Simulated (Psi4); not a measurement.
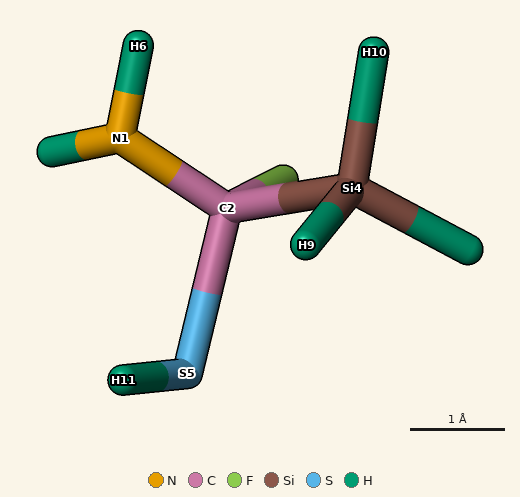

**Figure 1.** The structure (stick view, seen at a tilt; atoms are numbered from 1 in the order of the input).

**Energy and gradient calculation of CH$_{6}$FNSSi**

System: CH$_{6}$FNSSi, SMILES NC(F)([SiH3])S.
Method: HF/cc-pVDZ, RHF (Psi4 1.11).

The geometry comes from this level: PBE0-D4/def2-TZVP.

### Input file (input.dat)
```
memory 1600 MB

molecule geom {
  0 1
  N     -0.255900     0.937900     1.111700
  C      0.048700     0.532000    -0.191700
  F      1.057800     1.325800    -0.790200
  Si     0.626800    -1.285500    -0.288300
  S     -1.378700     0.805600    -1.303800
  H      0.510600     0.799900     1.757600
  H     -0.603600     1.888400     1.155800
  H      1.130100    -1.552400    -1.654400
  H     -0.525900    -2.161600     0.032800
  H      1.708200    -1.499600     0.713800
  H     -2.252900     0.152500    -0.522700
  units angstrom
  symmetry c1
}

set basis cc-pVDZ
set reference rhf
set scf_type df
set orbital_optimizer_package ooo

result, w = gradient("scf", return_wfn=True)
print_variables()
```

Machine: 1 thread of Intel Xeon (Sapphire Rapids), 16 GiB of memory available, shared host.

Command:
```bash
psi4 -i input.dat -o output.dat -n 1
```

### Output
```
Psi4 1.11 release

gradient() will perform analytic gradient computation.

   => Loading Basis Set <=

    Name: CC-PVDZ
    Role: ORBITAL
    Keyword: BASIS

         ---------------------------------------------------------
                                   SCF
                              RHF Reference
                        1 Threads,   1525 MiB Core
         ---------------------------------------------------------

  ==> Geometry <==

    Molecular point group: c1
    Full point group: C1

    Geometry (in Angstrom), charge = 0, multiplicity = 1:

       Center              X                  Y                   Z               Mass
    ------------   -----------------  -----------------  -----------------  -----------------
         N           -0.170490857571     0.648644999327     1.562180282348    14.003074004430
         C            0.134109142429     0.242744999327     0.258780282348    12.000000000000
         F            1.143209142429     1.036544999327    -0.339719717652    18.998403162730
         SI           0.712209142429    -1.574755000673     0.162180282348    27.976926534650
         S           -1.293290857571     0.516344999327    -0.853319717652    31.972071174400
         H            0.596009142429     0.510644999327     2.208080282348     1.007825032230
         H           -0.518190857571     1.599144999327     1.606280282348     1.007825032230
         H            1.215509142429    -1.841655000673    -1.203919717652     1.007825032230
         H           -0.440490857571    -2.450855000673     0.483280282348     1.007825032230
         H            1.793609142429    -1.788855000673     1.164280282348     1.007825032230
         H           -2.167490857571    -0.136755000673    -0.072219717652     1.007825032230

  Running in c1 symmetry.

  Rotational constants: A =      0.12173  B =      0.08029  C =      0.06941 [cm^-1]
  Rotational constants: A =   3649.41077  B =   2407.06566  C =   2080.98005 [MHz]
  Nuclear repulsion =  307.606974284243336

  Charge       = 0
  Multiplicity = 1
  Electrons    = 58
  Nalpha       = 29
  Nbeta        = 29

  ==> Algorithm <==

  SCF Algorithm Type is DF.
  DIIS enabled.
  MOM disabled.
  Fractional occupation disabled.
  Guess Type is SAD.
  Energy threshold   = 1.00e-08
  Density threshold  = 1.00e-08
  Integral threshold = 1.00e-12

  ==> Primary Basis <==

  Basis Set: CC-PVDZ
    Blend: CC-PVDZ
    Number of shells: 52
    Number of basis functions: 108
    Number of Cartesian functions: 113
    Spherical Harmonics?: true
    Max angular momentum: 2

   => Loading Basis Set <=

    Name: (CC-PVDZ AUX)
    Role: JKFIT
    Keyword: DF_BASIS_SCF

  ==> Integral Setup <==

  DFHelper Memory: AOs need 0.054 GiB; user supplied 1.118 GiB.
  SCF_SUBTYPE=INCORE selected. In-core MEM_DF algorithm will be used.
  Using in-core AOs.

  ==> MemDFJK: Density-Fitted J/K Matrices <==

    J tasked:                   Yes
    K tasked:                   Yes
    wK tasked:                   No
    Memory [MiB]:              1144
    Algorithm:                 Core
    Schwarz Cutoff:           1E-12
    Mask sparsity (%):       0.0171
    Fitting Condition:        1E-10

   => Auxiliary Basis Set <=

  Basis Set: (CC-PVDZ AUX)
    Blend: CC-PVDZ-JKFIT
    Number of shells: 198
    Number of basis functions: 572
    Number of Cartesian functions: 653
    Spherical Harmonics?: true
    Max angular momentum: 3

  Minimum eigenvalue in the overlap matrix is 5.2277780551E-03.
  Reciprocal condition number of the overlap matrix is 1.0514398304E-03.
    Using symmetric orthogonalization.

  ==> Pre-Iterations <==

  SCF Guess: Superposition of Atomic Densities via on-the-fly atomic UHF (no occupation information).

   -------------------------
    Irrep   Nso     Nmo
   -------------------------
     A        108     108
   -------------------------
    Total     108     108
   -------------------------

  ==> Iterations <==

                           Total Energy        Delta E     RMS |[F,P]|

   @DF-RHF iter SAD:  -881.05726495278384   -8.81057e+02   0.00000e+00
   @DF-RHF iter   1:  -881.58342996468127   -8.81583e+02   4.00764e-03 ADIIS+DIIS
   @DF-RHF iter   2:  -881.68065321472113   -9.72233e-02   1.92852e-03 ADIIS+DIIS
   @DF-RHF iter   3:  -881.69835659053979   -1.77034e-02   4.33099e-04 ADIIS+DIIS
   @DF-RHF iter   4:  -881.70032901776790   -1.97243e-03   1.25462e-04 ADIIS+DIIS
   @DF-RHF iter   5:  -881.70046932451146   -1.40307e-04   3.59531e-05 DIIS
   @DF-RHF iter   6:  -881.70048164021023   -1.23157e-05   1.08865e-05 DIIS
   @DF-RHF iter   7:  -881.70048307078878   -1.43058e-06   3.44293e-06 DIIS
   @DF-RHF iter   8:  -881.70048327511699   -2.04328e-07   1.19371e-06 DIIS
   @DF-RHF iter   9:  -881.70048330256554   -2.74486e-08   5.02005e-07 DIIS
   @DF-RHF iter  10:  -881.70048330810096   -5.53541e-09   1.70779e-07 DIIS
   @DF-RHF iter  11:  -881.70048330875670   -6.55746e-10   6.94384e-08 DIIS
   @DF-RHF iter  12:  -881.70048330884879   -9.20863e-11   3.48604e-08 DIIS
   @DF-RHF iter  13:  -881.70048330886948   -2.06910e-11   1.18355e-08 DIIS
   @DF-RHF iter  14:  -881.70048330886948    0.00000e+00   3.40911e-09 Converged
  Energy and wave function converged.

  ==> Post-Iterations <==

    Orbital Energies [Eh]
    ---------------------

    Doubly Occupied:

       1A    -91.962268     2A    -68.791984     3A    -26.281845
       4A    -15.577894     5A    -11.366270     6A     -8.966346
       7A     -6.648132     8A     -6.646805     9A     -6.644422
      10A     -6.142309    11A     -4.248162    12A     -4.248045
      13A     -4.248011    14A     -1.591835    15A     -1.226443
      16A     -1.012706    17A     -0.857019    18A     -0.755524
      19A     -0.706065    20A     -0.691944    21A     -0.660196
      22A     -0.649092    23A     -0.547301    24A     -0.524668
      25A     -0.491705    26A     -0.487133    27A     -0.447214
      28A     -0.438935    29A     -0.367256

    Virtual:

      30A      0.137671    31A      0.170568    32A      0.180918
      33A      0.188735    34A      0.199028    35A      0.213433
      36A      0.236688    37A      0.261177    38A      0.311870
      39A      0.385238    40A      0.411899    41A      0.438182
      42A      0.482301    43A      0.526584    44A      0.558548
      45A      0.563194    46A      0.574198    47A      0.611243
      48A      0.626059    49A      0.634558    50A      0.687537
      51A      0.698775    52A      0.728854    53A      0.735698
      54A      0.772805    55A      0.800787    56A      0.828958
      57A      0.852677    58A      0.889973    59A      0.911208
      60A      0.973245    61A      1.009268    62A      1.057628
      63A      1.074369    64A      1.107083    65A      1.109846
      66A      1.150843    67A      1.181324    68A      1.240849
      69A      1.260983    70A      1.370633    71A      1.423608
      72A      1.466594    73A      1.476637    74A      1.511569
      75A      1.560639    76A      1.632893    77A      1.664157
      78A      1.686612    79A      1.717323    80A      1.750831
      81A      1.769311    82A      1.788079    83A      1.834775
      84A      1.865183    85A      1.878850    86A      1.938154
      87A      1.954712    88A      1.967744    89A      2.042400
      90A      2.092427    91A      2.127292    92A      2.142919
      93A      2.278112    94A      2.315166    95A      2.337625
      96A      2.375039    97A      2.390179    98A      2.778198
      99A      2.802018   100A      2.852009   101A      2.903093
     102A      3.171598   103A      3.343417   104A      4.011906
     105A      4.014535   106A      4.195491   107A      4.227623
     108A      4.469639

    Final Occupation by Irrep:
              A
    DOCC [    29 ]
    NA   [    29 ]
    NB   [    29 ]

  @DF-RHF Final Energy:  -881.70048330886857

   => Energetics <=

    Nuclear Repulsion Energy =            307.6069742842433357
    One-Electron Energy =               -1832.1598559166325231
    Two-Electron Energy =                 642.8523983235206742
    Total Energy =                       -881.7004833088685700

Computation Completed

Properties will be evaluated at   0.000000,   0.000000,   0.000000 [a0]

Properties computed using the SCF density matrix

 Multipole Moments:

 ------------------------------------------------------------------------------------
     Multipole            Electronic (a.u.)      Nuclear  (a.u.)        Total (a.u.)
 ------------------------------------------------------------------------------------

 L = 1.  Multiply by 2.5417464519 to convert [e a0] to [Debye]
 Dipole X            :          0.4726723           -0.6475520           -0.1748797
 Dipole Y            :          4.5675972           -4.8518530           -0.2842558
 Dipole Z            :         -3.3741990            4.2209988            0.8467998
 Magnitude           :                                                    0.9101946

 ------------------------------------------------------------------------------------

	total time  =          2 seconds =       0.03 minutes

         ------------------------------------------------------------
                                   SCF GRAD
         ------------------------------------------------------------

  ==> Geometry <==

    Molecular point group: c1
    Full point group: C1

    Geometry (in Angstrom), charge = 0, multiplicity = 1:

       Center              X                  Y                   Z               Mass
    ------------   -----------------  -----------------  -----------------  -----------------
         N           -0.170490857571     0.648644999327     1.562180282348    14.003074004430
         C            0.134109142429     0.242744999327     0.258780282348    12.000000000000
         F            1.143209142429     1.036544999327    -0.339719717652    18.998403162730
         SI           0.712209142429    -1.574755000673     0.162180282348    27.976926534650
         S           -1.293290857571     0.516344999327    -0.853319717652    31.972071174400
         H            0.596009142429     0.510644999327     2.208080282348     1.007825032230
         H           -0.518190857571     1.599144999327     1.606280282348     1.007825032230
         H            1.215509142429    -1.841655000673    -1.203919717652     1.007825032230
         H           -0.440490857571    -2.450855000673     0.483280282348     1.007825032230
         H            1.793609142429    -1.788855000673     1.164280282348     1.007825032230
         H           -2.167490857571    -0.136755000673    -0.072219717652     1.007825032230

  Nuclear repulsion =  307.606974284243336

  ==> Basis Set <==

  Basis Set: CC-PVDZ
    Blend: CC-PVDZ
    Number of shells: 52
    Number of basis functions: 108
    Number of Cartesian functions: 113
    Spherical Harmonics?: true
    Max angular momentum: 2

  ==> DFJKGrad: Density-Fitted SCF Gradients <==

    Gradient:                    1
    J tasked:                  Yes
    K tasked:                  Yes
    wK tasked:                  No
    Integrals threads:           1
    Memory [MiB]:             1144
    Schwarz Cutoff:          1E-12
    Fitting Condition:       1E-10

   => Auxiliary Basis Set <=

  Basis Set: (CC-PVDZ AUX)
    Blend: CC-PVDZ-JKFIT
    Number of shells: 198
    Number of basis functions: 572
    Number of Cartesian functions: 653
    Spherical Harmonics?: true
    Max angular momentum: 3

  -Total Gradient:
     Atom            X                  Y                   Z
    ------   -----------------  -----------------  -----------------
       1        0.000625236507    -0.004704046214    -0.007631735782
       2       -0.007533995712    -0.006405291447     0.007691278706
       3        0.006775433448     0.005808723985    -0.006662729438
       4       -0.004072053123     0.004518243969     0.000300085907
       5        0.004947379017    -0.000428633921    -0.000418590948
       6        0.004316171518    -0.003613466919     0.004913015089
       7       -0.005114486840     0.005915930581    -0.000405431946
       8       -0.000103980156     0.000387025753    -0.000258595571
       9       -0.000073753470     0.000117162180    -0.000079323453
      10        0.000026982039    -0.000031826925     0.000117720364
      11        0.000207066780    -0.001563821042     0.002434307077

	total time  =          2 seconds =       0.03 minutes

  Variable Map:
  ----------------------------------------------------------------------------
  "CURRENT ENERGY"           =>    -881.700483308869
  "CURRENT REFERENCE ENERGY" =>    -881.700483308869
  "HF KINETIC ENERGY"        =>     881.697440442497
  "HF POTENTIAL ENERGY"      =>   -1763.397923751365
  "HF TOTAL ENERGY"          =>    -881.700483308869
  "HF VIRIAL RATIO"          =>       2.000003451146
  "NUCLEAR REPULSION ENERGY" =>     307.606974284243
  "ONE-ELECTRON ENERGY"      =>   -1832.159855916633
  "SCF ITERATION ENERGY"     =>    -881.700483308869
  "SCF ITERATIONS"           =>      14.000000000000
  "SCF TOTAL ENERGY"         =>    -881.700483308869
  "TWO-ELECTRON ENERGY"      =>     642.852398323521

  Array Variable Map:
  ----------------------------------------------------------------------------
  "CURRENT DIPOLE"           =>      -0.174879671158 ... 0.846799840665 1 by 3
  "CURRENT GRADIENT"         =>       0.000625236507 ... 0.002434307077 11 by 3
  "HF TOTAL GRADIENT"        =>       0.000625236507 ... 0.002434307077 11 by 3
  "SCF DIPOLE"               =>      -0.174879671158 ... 0.846799840665 1 by 3
  "SCF TOTAL ENERGIES"       =>    -881.700483308869 ... -881.700483308869 1 by 1
  "SCF TOTAL GRADIENT"       =>       0.000625236507 ... 0.002434307077 11 by 3

    Psi4 run time: 0:00:03.48
```

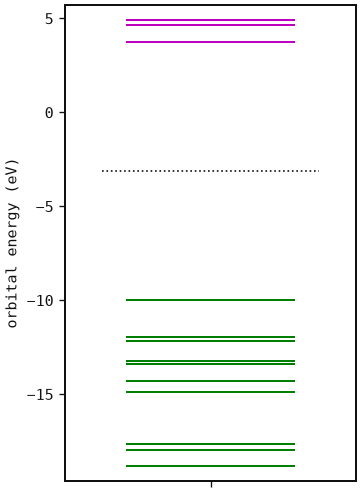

**Figure 2.** Orbital energies near the frontier; the dotted line parts filled from empty levels, and levels within 0.02 eV of each other stand side by side. Highest filled −9.99 eV, lowest empty 3.75 eV, 13.74 eV apart.

### Results in brief

| quantity | value |
| --- | --- |
| outcome | converged |
| total energy | −881.700483 hartree |
| basis functions | 108 |
| largest force | 0.644 eV/Å |
| HOMO | −9.99 eV |
| LUMO | 3.75 eV |
| dipole moment | 2.31 D |
| wall time | 4.5 s |
| peak memory | 0.28 GiB |
